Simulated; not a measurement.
# OsC2: from a guess to a relaxed structure, part 2 of 2

The task: take a trial cell of OsC2 to zero force and stress.

DFT PBE, scalar-relativistic, plane waves, PAW. Earlier steps stand in the parts before.

## Step 4: Another rough relaxation

The end of the coarse run is made exact in the group found at a tolerance of 0.06 Å and reduced to its primitive cell.

Contents of input.yaml:

```yaml
crystal:
  lattice:
    - [2.5142157353, 0.0, 0.0]
    - [-1.2571078676, 2.1773746973, 0.0]
    - [0.0, 0.0, 8.495573985]
  atoms:
    - { symbol: Os, position: [0.0, 0.0, 0.0] }
    - { symbol: C, position: [0.3333333333, 0.6666666667, 0.5] }
    - { symbol: C, position: [0.6666666667, 0.3333333333, 0.5] }
basis:
  ecutwfc: 420
kpoints:
  mp_grid: { grid: [9, 9, 2] }
hamiltonian:
  xc: pbe
scf:
  occupations: { method: gaussian, width: 0.1 }
  lower_state_search: "off"
output:
  forces: true
  stress: true
  eigenvalues: true
relax:
  adjacent_minimum: "off"
  f_tol: 0.04
  max_steps: 70
  cell: { stress_tol: 0.4 }
```

Run with:

```console
$ dft run input.yaml --threads 1 --pin off --max-ram 2048MiB --backend cpu --events-out ev --progress --plain --runs-dir out
```

The log of the run, shortened:

```text
[...]
relax step   4: F+E_penalty+E_count = -11883.91308443 eV  Δ(F+E_penalty+E_count) = -2.395e-3 eV  max|allowed force component| = 5.428e-16 eV/Å  Δτ_max = 0.0000 Å  P = +0.310 GPa  Ω = 47.722 Å³  stress off target by 3.55e-1 GPa  SCF on the basis re-selected at this cell (its energy is not [...]
SCF converged after 4 iterations
Free energy (F): -11883.913084 eV
[...]
E sigma→0 (E₀):  -11883.908927 eV
Entropy (-TS):   -0.008314 eV (-2.771 meV/atom)
Fermi energy:    8.121080 eV
[...]
--- Forces (eV/Å), atoms counted from 1 ---
  atom   1  Os     0.00000000     0.00000000     0.00000000
  atom   2  C     -0.00000000    -0.00000000     0.00000000
  atom   3  C      0.00000000     0.00000000     0.00000000
[...]
--- Stress (GPa, compression-positive) ---
        0.354914      -0.000000       0.000000
        0.000000       0.354914      -0.000000
        0.000000      -0.000000       0.219793
  P = ⅓ Tr σ = 0.3099 GPa (3.099 kbar)
--- Band table (eV; the first three rows and the last of 24) ---
  k-point 0: bands = ["-77.9975", "-37.4042", "-36.5895", "-36.5895", "-10.7056", "-0.1960", "1.1781", "5.2170", "5.2933", "5.2933", "5.9785", "5.9785", "8.7883", "10.3083", "10.3083", "13.8642"]
[...]
--- Relaxed structure (3 steps of the walk, 3 accepted, 1 SCFs on fresh bases) ---
  F+E_penalty+E_count = -11883.91308443 eV   max|allowed force component| = 5.428e-16 eV/Å   (the final SCF, on the basis selected at the relaxed cell)
  cell:  # Å, volume = 47.7217 Å³
    - [2.510910334160927, -2.882950855400282e-11, 0.0]
    - [-1.2554551670554963, 2.1745121360226514, 0.0]
    - [0.0, 0.0, 8.74023766112325]
  atoms:
    - { symbol: Os, position: [2.8289492034678672e-33, 1.5724787566156935e-33, 0.0] }
    - { symbol: C, position: [0.33333333333333337, 0.6666666666666667, 0.5] }
    - { symbol: C, position: [0.6666666666666667, 0.3333333333333334, 0.5] }
```

Run time: 5.2 s. Hardware: 1 thread of Intel Xeon Platinum 8488C (Sapphire Rapids), shared host; peak memory 0.38 GiB.

## Step 5: Full relaxation

The end of the coarse run is made exact in the group found at a tolerance of 0.06 Å and reduced to its primitive cell.

Contents of input.yaml:

```yaml
crystal:
  lattice:
    - [2.5109103342, 0.0, 0.0]
    - [-1.2554551671, 2.174512136, 0.0]
    - [0.0, 0.0, 8.7402376611]
  atoms:
    - { symbol: Os, position: [0.0, 0.0, 0.0] }
    - { symbol: C, position: [0.3333333333, 0.6666666667, 0.5] }
    - { symbol: C, position: [0.6666666667, 0.3333333333, 0.5] }
basis:
  ecutwfc: 420
kpoints:
  mp_grid: { grid: [21, 21, 6] }
hamiltonian:
  xc: pbe
scf:
  occupations: { method: gaussian, width: 0.1 }
output:
  forces: true
  stress: true
  eigenvalues: true
relax:
  adjacent_minimum: "off"
  f_tol: 0.01
  max_steps: 80
  cell: { stress_tol: 0.05 }
```

Run with:

```console
$ dft run input.yaml --threads 1 --pin off --max-ram 2048MiB --backend cpu --events-out ev --progress --plain --runs-dir out
```

The log of the run:

```text
Warning: RAYON_NUM_THREADS=1 ignored (pool sized by the plan → 1); use --threads N
[... 9 set-up lines as earlier in the session ...]
Crystal: 3 atoms, lattice volume = 47.722 Å³
Basis set: ecut = 420 eV, 947 PW (Γ), exchange–correlation on 36×36×120 points (8 copies of the dense FFT grid, shifted against one another)
Bands: 16, of which v1, the nominal top of the filled ones, is band 12 counted from 1 (11 counted from 0)
[... 1 set-up line as earlier in the session ...]
Space group: P6/mmm (ITA 191), of the structure as read, at distance tolerance 3.6e-5 Å
k-points: 192 of 2646
[... 8 set-up lines as earlier in the session ...]
SCF iter   1: F=—  HF=-11883.971943 eV  |F-HF|=—  |Δ(HF+E_count)|=         —  Δρ=8.16e-3  dr2=1.27e-1  ethr=1.77e-3  ⟨swp⟩=5.7  Hψ=15294  notcnv=0
preconditioner: auto → LDOS  [metal: Δε(μ)=0.024 eV  Ē_g=9.642 eV  σ=0.100 eV  W_gap=0.13  n_scr=6 (ndim 8)  ℏωp=21.5 eV  f_vac=0.209  D(μ)=2.48/eV (n_scr^D=26)  β→1.0]
SCF iter   2: F=—  HF=-11883.959958 eV  |F-HF|=—  |Δ(HF+E_count)|=   1.20e-2  Δρ=5.50e-3  dr2=1.16e-2  ethr=5.27e-4  ⟨swp⟩=1.9  Hψ=4882  notcnv=0  defer=11
SCF iter   3: F=—  HF=-11883.960770 eV  |F-HF|=—  |Δ(HF+E_count)|=   8.12e-4  Δρ=4.40e-3  dr2=2.18e-2  ethr=4.85e-5  ⟨swp⟩=2.0  Hψ=5531  notcnv=0  defer=11
SCF iter   4: F=—  HF=-11883.958383 eV  |F-HF|=—  |Δ(HF+E_count)|=   2.39e-3  Δρ=9.49e-4  dr2=3.05e-3  ethr=4.85e-5  ⟨swp⟩=1.5  Hψ=3251  notcnv=0  defer=11
SCF iter   5: F=—  HF=-11883.958140 eV  |F-HF|=—  |Δ(HF+E_count)|=   2.43e-4  Δρ=8.27e-5  dr2=1.56e-5  ethr=1.27e-5  ⟨swp⟩=1.0  Hψ=4544  notcnv=0  defer=11
SCF iter   6: F=—  HF=-11883.958159 eV  |F-HF|=—  |Δ(HF+E_count)|=   1.85e-5  Δρ=1.76e-5  dr2=3.08e-7  ethr=6.51e-8  ⟨swp⟩=2.0  Hψ=3650  notcnv=0  defer=11
SCF iter   7: F=-11883.958159 eV  HF=-11883.958159 eV  |F-HF|=4.91e-9  |Δ(HF+E_count)|=   7.79e-8  Δρ=3.53e-6  dr2=6.88e-9  ethr=4.17e-10  ⟨swp⟩=6.6  Hψ=13946  notcnv=0
SCF 1 converged in 7 iterations: F = -11883.958159 eV  dr2 = 6.88e-9
relax step   1: F+E_penalty+E_count = -11883.95815897 eV  Δ(F+E_penalty+E_count) = +0.000e0 eV  max|allowed force component| = 4.934e-17 eV/Å  Δτ_max = 0.0000 Å  P = -0.562 GPa  Ω = 47.722 Å³  (7 SCF iters, dr2 threshold 1.00e-7 eV, accepted)
Crystal: 3 atoms, lattice volume = 47.887 Å³
Initial density: handed on by an earlier stage of this run
Initial wavefunctions: those handed on with the density
iter 1 solved again at ethr=4.41e-7 eV; its pass at ethr=3.10e-3 eV (dr2=1.06e-4 eV) is discarded
SCF iter   1: F=—  HF=-11883.958561 eV  |F-HF|=—  |Δ(HF+E_count)|=         —  Δρ=4.01e-4  dr2=2.66e-5  ethr=4.41e-7  ⟨swp⟩=2.9  Hψ=21552  notcnv=0
preconditioner: auto → LDOS  [metal: Δε(μ)=0.002 eV  Ē_g=9.760 eV  σ=0.100 eV  W_gap=0.01  n_scr=6 (ndim 8)  ℏωp=21.5 eV  f_vac=0.220  D(μ)=2.73/eV (n_scr^D=26)  β→1.0]
SCF iter   2: F=—  HF=-11883.958606 eV  |F-HF|=—  |Δ(HF+E_count)|=   4.47e-5  Δρ=9.54e-5  dr2=3.50e-6  ethr=1.11e-7  ⟨swp⟩=2.3  Hψ=4110  notcnv=0
SCF iter   3: F=—  HF=-11883.958607 eV  |F-HF|=—  |Δ(HF+E_count)|=   1.20e-6  Δρ=1.13e-4  dr2=7.19e-6  ethr=1.46e-8  ⟨swp⟩=2.0  Hψ=5051  notcnv=0
SCF iter   4: F=-11883.958606 eV  HF=-11883.958606 eV  |F-HF|=2.23e-8  |Δ(HF+E_count)|=   1.28e-6  Δρ=7.94e-6  dr2=4.06e-8  ethr=1.25e-9  ⟨swp⟩=3.5  Hψ=12551  notcnv=0
SCF 2 converged in 4 iterations: F = -11883.958606 eV  dr2 = 4.06e-8
relax step   2: F+E_penalty+E_count = -11883.95860614 eV  Δ(F+E_penalty+E_count) = -4.472e-4 eV  max|allowed force component| = 3.084e-16 eV/Å  Δτ_max = 0.0000 Å  P = +0.083 GPa  Ω = 47.887 Å³  energy of the carried Pulay correction = -2.713e-4 eV  (4 SCF iters, dr2 threshold 3.00e-7 eV, accepted)
Crystal: 3 atoms, lattice volume = 48.282 Å³
Basis set: ecut = 420 eV, 959 PW (Γ), exchange–correlation on 36×36×120 points (8 copies of the dense FFT grid, shifted against one another)
iter 1 solved again at ethr=1.46e-6 eV; its pass at ethr=3.10e-3 eV (dr2=3.51e-4 eV) is discarded
SCF iter   1: F=—  HF=-11883.958420 eV  |F-HF|=—  |Δ(HF+E_count)|=         —  Δρ=7.59e-4  dr2=3.36e-4  ethr=1.46e-6  ⟨swp⟩=2.3  Hψ=22118  notcnv=0
preconditioner: auto → LDOS  [metal: Δε(μ)=0.024 eV  Ē_g=9.758 eV  σ=0.100 eV  W_gap=0.14  n_scr=6 (ndim 8)  ℏωp=21.4 eV  f_vac=0.228  D(μ)=2.74/eV (n_scr^D=26)  β→1.0]
SCF iter   2: F=—  HF=-11883.958401 eV  |F-HF|=—  |Δ(HF+E_count)|=   1.91e-5  Δρ=7.80e-4  dr2=2.31e-4  ethr=1.40e-6  ⟨swp⟩=2.0  Hψ=4619  notcnv=0
SCF iter   3: F=—  HF=-11883.958365 eV  |F-HF|=—  |Δ(HF+E_count)|=   3.53e-5  Δρ=2.53e-4  dr2=5.22e-5  ethr=9.65e-7  ⟨swp⟩=2.4  Hψ=4497  notcnv=0
SCF iter   4: F=—  HF=-11883.958389 eV  |F-HF|=—  |Δ(HF+E_count)|=   2.37e-5  Δρ=7.56e-5  dr2=4.94e-6  ethr=2.17e-7  ⟨swp⟩=1.0  Hψ=3072  notcnv=0
SCF iter   5: F=—  HF=-11883.958389 eV  |F-HF|=—  |Δ(HF+E_count)|=   4.95e-7  Δρ=9.17e-6  dr2=1.11e-7  ethr=2.06e-8  ⟨swp⟩=1.4  Hψ=3255  notcnv=0
SCF iter   6: F=-11883.958389 eV  HF=-11883.958389 eV  |F-HF|=6.58e-10  |Δ(HF+E_count)|=   2.76e-8  Δρ=1.70e-6  dr2=1.88e-9  ethr=4.26e-10  ⟨swp⟩=5.2  Hψ=11513  notcnv=0
SCF 3 converged in 6 iterations: F = -11883.958389 eV  dr2 = 1.88e-9
relax step   3: F+E_penalty+E_count = -11883.95838872 eV  Δ(F+E_penalty+E_count) = +2.174e-4 eV  max|allowed force component| = 2.714e-16 eV/Å  Δτ_max = 0.0000 Å  P = +0.233 GPa  Ω = 48.282 Å³  energy of the carried Pulay correction = -8.852e-4 eV  (6 SCF iters, dr2 threshold 1.02e-7 eV, accepted)
[... from here on, the SCF cycles and remarks between the steps are left out ...]
relax step   4: F+E_penalty+E_count = -11883.95779017 eV  Δ(F+E_penalty+E_count) = +5.986e-4 eV  max|allowed force component| = 1.789e-15 eV/Å  Δτ_max = 0.0000 Å  P = +0.123 GPa  Ω = 48.829 Å³  energy of the carried Pulay correction = -1.720e-3 eV  (5 SCF iters, dr2 threshold 2.11e-7 eV, accepted)
relax step   5: F+E_penalty+E_count = -11883.95768113 eV  Δ(F+E_penalty+E_count) = +1.090e-4 eV  max|allowed force component| = 1.480e-16 eV/Å  Δτ_max = 0.0000 Å  P = +0.023 GPa  Ω = 48.910 Å³  energy of the carried Pulay correction = -1.842e-3 eV  (5 SCF iters, dr2 threshold 7.93e-8 eV, accepted)
relax step   6: F+E_penalty+E_count = -11883.95995733 eV  Δ(F+E_penalty+E_count) = -2.276e-3 eV  max|allowed force component| = 7.401e-17 eV/Å  Δτ_max = 0.0000 Å  P = +0.079 GPa  Ω = 48.910 Å³  stress off target by 1.18e-1 GPa  SCF on the basis re-selected at this cell (its energy is not comparable with the rows above)  (7 SCF iters)
relax step   7: F+E_penalty+E_count = -11883.95936733 eV  Δ(F+E_penalty+E_count) = +5.900e-4 eV  max|allowed force component| = 2.837e-16 eV/Å  Δτ_max = 0.0000 Å  P = +0.004 GPa  Ω = 49.477 Å³  energy of the carried Pulay correction = -8.705e-4 eV  (6 SCF iters, dr2 threshold 3.49e-8 eV, accepted)
relax step   8: F+E_penalty+E_count = -11883.95891975 eV  Δ(F+E_penalty+E_count) = +4.476e-4 eV  max|allowed force component| = 6.045e-16 eV/Å  Δτ_max = 0.0000 Å  P = -0.002 GPa  Ω = 49.785 Å³  energy of the carried Pulay correction = -1.359e-3 eV  (8 SCF iters, accepted)
relax step   9: F+E_penalty+E_count = -11883.96041242 eV  Δ(F+E_penalty+E_count) = -1.493e-3 eV  max|allowed force component| = 3.207e-16 eV/Å  Δτ_max = 0.0000 Å  P = +0.014 GPa  Ω = 49.785 Å³  stress off target by 5.18e-2 GPa  SCF on the basis re-selected at this cell (its energy is not comparable with the rows above)  (6 SCF iters)
relax step  10: F+E_penalty+E_count = -11883.95992035 eV  Δ(F+E_penalty+E_count) = +4.921e-4 eV  max|allowed force component| = 8.694e-16 eV/Å  Δτ_max = 0.0000 Å  P = +0.007 GPa  Ω = 50.163 Å³  energy of the carried Pulay correction = -5.668e-4 eV  (6 SCF iters, dr2 threshold 6.71e-9 eV, accepted)
relax step  11: F+E_penalty+E_count = -11883.95975748 eV  Δ(F+E_penalty+E_count) = +1.629e-4 eV  max|allowed force component| = 9.751e-16 eV/Å  Δτ_max = 0.0000 Å  P = +0.000 GPa  Ω = 50.271 Å³  energy of the carried Pulay correction = -7.335e-4 eV  (7 SCF iters, accepted)
iter 1 solved again at ethr=7.32e-8 eV; its pass at ethr=3.10e-3 eV (dr2=1.76e-5 eV) is discarded
SCF iter   1: F=—  HF=-11883.960382 eV  |F-HF|=—  |Δ(HF+E_count)|=         —  Δρ=8.83e-5  dr2=4.31e-7  ethr=7.32e-8  ⟨swp⟩=4.0  Hψ=25032  notcnv=0
preconditioner: auto → LDOS  [metal: Δε(μ)=0.001 eV  Ē_g=9.732 eV  σ=0.100 eV  W_gap=0.01  n_scr=6 (ndim 8)  ℏωp=20.9 eV  f_vac=0.244  D(μ)=2.70/eV (n_scr^D=26)  β→1.0]
SCF iter   2: F=—  HF=-11883.960526 eV  |F-HF|=—  |Δ(HF+E_count)|=   1.45e-4  Δρ=6.47e-6  dr2=3.62e-8  ethr=1.79e-9  ⟨swp⟩=2.0  Hψ=4605  notcnv=0
SCF iter   3: F=—  HF=-11883.960526 eV  |F-HF|=—  |Δ(HF+E_count)|=   1.42e-9  Δρ=3.20e-6  dr2=4.60e-9  ethr=1.51e-10  ⟨swp⟩=2.4  Hψ=4420  notcnv=0
SCF iter   4: F=—  HF=-11883.960526 eV  |F-HF|=—  |Δ(HF+E_count)|=   3.83e-9  Δρ=1.38e-6  dr2=1.29e-9  ethr=1.92e-11  ⟨swp⟩=2.1  Hψ=4211  notcnv=0
SCF iter   5: F=—  HF=-11883.960526 eV  |F-HF|=—  |Δ(HF+E_count)|=  1.56e-10  Δρ=5.89e-7  dr2=2.90e-10  ethr=5.39e-12  ⟨swp⟩=1.0  Hψ=3072  notcnv=0
SCF iter   6: F=-11883.960526 eV  HF=-11883.960526 eV  |F-HF|=5.46e-12  |Δ(HF+E_count)|=  2.55e-11  Δρ=1.14e-7  dr2=1.14e-11  ethr=1.00e-12  ⟨swp⟩=5.3  Hψ=14580  notcnv=0
SCF 12 converged in 6 iterations: F = -11883.960526 eV  dr2 = 1.14e-11
relax step  12: F+E_penalty+E_count = -11883.96052639 eV  Δ(F+E_penalty+E_count) = -7.689e-4 eV  max|allowed force component| = 9.751e-16 eV/Å  Δτ_max = 0.0000 Å  P = +0.004 GPa  Ω = 50.271 Å³  stress off target by 2.23e-2 GPa  SCF on the basis re-selected at this cell (its energy is not comparable with the rows above)  (6 SCF iters)
basis re-selected at this cell: Δ(F+E_penalty+E_count) = -7.689e-4 eV, ΔP = +0.004 GPa vs the last step (what re-selecting the basis moved, of the pressure what is left beyond the Pulay correction that the steps carried, after the strain that the cell walked since its last selection, with what the two solves' SCF thresholds leave and, on support functions, any second-order correction that the steps lacked; it is no measure of the basis error at this ecutwfc). This SCF's stress stands 2.23e-2 GPa from its target on what of the cell is left free (relax.cell.stress_tol is 5.00e-2 GPa) and its largest allowed force component is 9.75e-16 eV/Å (relax.f_tol is 1.00e-2 eV/Å): within both
SCF converged after 6 iterations
Free energy (F): -11883.960526 eV
Harris-Foulkes:  -11883.960526 eV  (|F-HF|=5.46e-12)
Internal energy: -11883.947033 eV  (E = F + TS)
E sigma→0 (E₀):  -11883.953780 eV
Entropy (-TS):   -0.013493 eV (-4.498 meV/atom)
Fermi energy:    7.286789 eV
--- Per-component energies (eV) ---
  E_band       = -360.264648
  E_kinetic    = 738.563272
  E_local      = -3334.883841  (includes V_loc(G=0)·N_el)
  E_nonlocal   = 53.534613
  E_hartree    = 1402.177274
  E_xc         = -359.765602
  E_vxc        = -398.901636  (∫ρ·V_xc dr)
  E_paw        = -9210.411595  (= ΣΔE_a)
  E_vpaw       = -222.931395  (= ΣTr[D̂ρ^β])
  E_aug_tail   = -0.000021  (compensation charges beyond the density's cutoff)
  E_ewald      = -1173.161133
  E_smearing   = -0.013493  (= −TS)
  E_closure    = 0.000000  (closes the sum)
  Σ components = -11883.960526   (vs F -11883.960526, Δ=0.00e0)
--- Forces (eV/Å), atoms counted from 1 ---
  atom   1  Os     0.00000000     0.00000000     0.00000000
  atom   2  C      0.00000000     0.00000000     0.00000000
  atom   3  C      0.00000000    -0.00000000    -0.00000000
  max |Σ_I F_I| component: 3.70e-17 eV/Å
--- Stress (GPa, compression-positive) ---
       -0.005727       0.000000      -0.000000
        0.000000      -0.005727      -0.000000
       -0.000000      -0.000000       0.022343
  P = ⅓ Tr σ = 0.0036 GPa (0.036 kbar)
--- Band table (eV; the first three rows and the last of 192) ---
  k-point 0: bands = ["-78.8609", "-38.2148", "-37.4837", "-37.4837", "-11.1433", "-1.1690", "0.7254", "4.4021", "4.8940", "4.8940", "5.0176", "5.0176", "7.9169", "9.4637", "9.4637", "12.8280"]
  k-point 1: bands = ["-78.8609", "-38.2148", "-37.4837", "-37.4837", "-11.1433", "-1.1696", "0.7255", "4.4148", "4.8939", "4.8939", "5.0176", "5.0176", "7.8668", "9.4637", "9.4637", "13.0223"]
  k-point 2: bands = ["-78.8609", "-38.2149", "-37.4837", "-37.4837", "-11.1434", "-1.1708", "0.7255", "4.4407", "4.8935", "4.8935", "5.0176", "5.0176", "7.7696", "9.4637", "9.4637", "13.5324"]
  k-point 191: bands = ["-78.6607", "-38.6681", "-38.6681", "-37.9349", "-4.4862", "-4.4862", "-2.2326", "4.5720", "4.5720", "4.6457", "4.6457", "7.6017", "8.0010", "8.0010", "16.3470", "18.3034"]
--- Relaxed structure (9 steps of the walk, 9 accepted, 3 SCFs on fresh bases) ---
  F+E_penalty+E_count = -11883.96052639 eV   max|allowed force component| = 9.751e-16 eV/Å   (the final SCF, on the basis selected at the relaxed cell)
  cell:  # Å, volume = 50.2710 Å³
    - [2.508149212298311, -4.744016870351475e-33, 8.888087813304871e-35]
    - [-1.2540746061491554, 2.1721209343322663, 6.483174462984767e-34]
    - [0.0, 2.784472185457879e-33, 9.227414171971434]
  atoms:
    - { symbol: Os, position: [-2.5616085556998417e-32, -3.778917100498861e-33, -6.588873714519077e-83] }
    - { symbol: C, position: [0.3333333333333333, 0.6666666666666666, 0.5] }
    - { symbol: C, position: [0.6666666666666666, 0.3333333333333333, 0.5] }
```

Wall time 83 s (1 thread of Intel Xeon Platinum 8488C (Sapphire Rapids), shared host); peak memory 0.5 GiB.

Step by step:

```csv
step,energy from step 1 (eV/cell),largest force component (eV/Å),pressure (GPa),volume (Å³)
1,0.0000,0.0000,-0.56,47.72
2,-0.0004,0.0000,0.08,47.89
3,-0.0002,0.0000,0.23,48.28
4,0.0004,0.0000,0.12,48.83
5,0.0005,0.0000,0.02,48.91
6,-0.0018,0.0000,0.08,48.91
7,-0.0012,0.0000,0.00,49.48
8,-0.0008,0.0000,0.00,49.79
9,-0.0023,0.0000,0.01,49.79
10,-0.0018,0.0000,0.01,50.16
11,-0.0016,0.0000,0.00,50.27
12,-0.0024,0.0000,0.00,50.27
```

Step 1 is the start. Steps 6, 9, 12 each repeat the geometry before them on a plane-wave basis chosen anew, so the energy can jump there without any move.

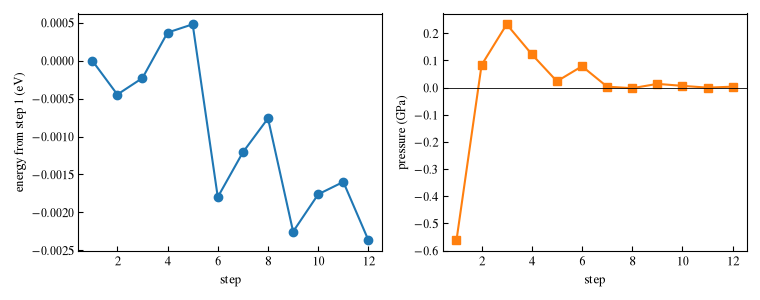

Energy and pressure along the relaxation.

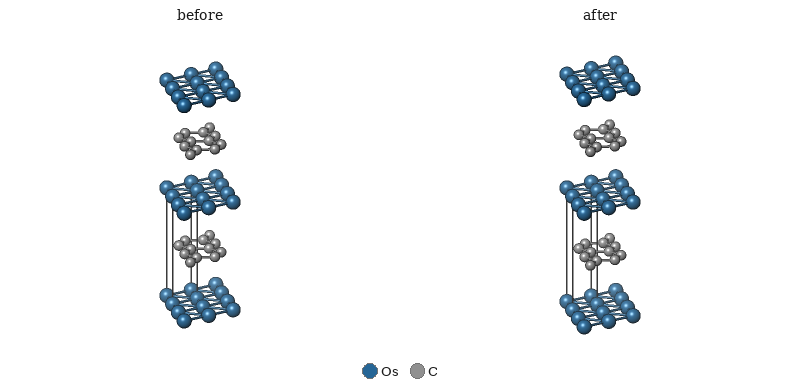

Before and after, at one scale.

|  | before | after | change |
| --- | --- | --- | --- |
| a (Å) | 2.511 | 2.508 | -0.1 % |
| b (Å) | 2.511 | 2.508 | -0.1 % |
| c (Å) | 8.740 | 9.227 | +5.6 % |
| volume (Å³/atom) | 15.91 | 16.76 | +5.3 % |
| shortest distance (Å) | 1.450 | 1.448 | -0.1 % |
| space group (0.01 Å) | P6/mmm | P6/mmm | same |

Forces and stress were held to the start's 24 operations: a distortion of lower symmetry was not tested.

## Step 6: Summary of results

This closing draws on all 2 parts. Changes of volume or cell count from the first structure of part 1.

| quantity | value |
| --- | --- |
| symmetry at the end (tolerance 0.05 Å) | space group P6/mmm (No. 191) |
| conventional cell | a = 2.508 Å, b = 2.508 Å, c = 9.227 Å, α = 90.00°, β = 90.00°, γ = 120.00° |
| volume | 16.76 Å³/atom |
| energy over the elements | +0.83 eV/atom |
| gap on the mesh | none (metal) |

The space group P6/mmm (No. 191) is kept, and the volume per atom grows by 53.3 % from the first guess. With a positive formation energy it can't be a ground state. No finished test with a distortion of lower symmetry is shown, so the end may be a saddle point. The runs treat Os without spin-orbit coupling. Layers here are held mostly by dispersion, which this level lacks, so their spacing and the stiffness across them are unreliable there.
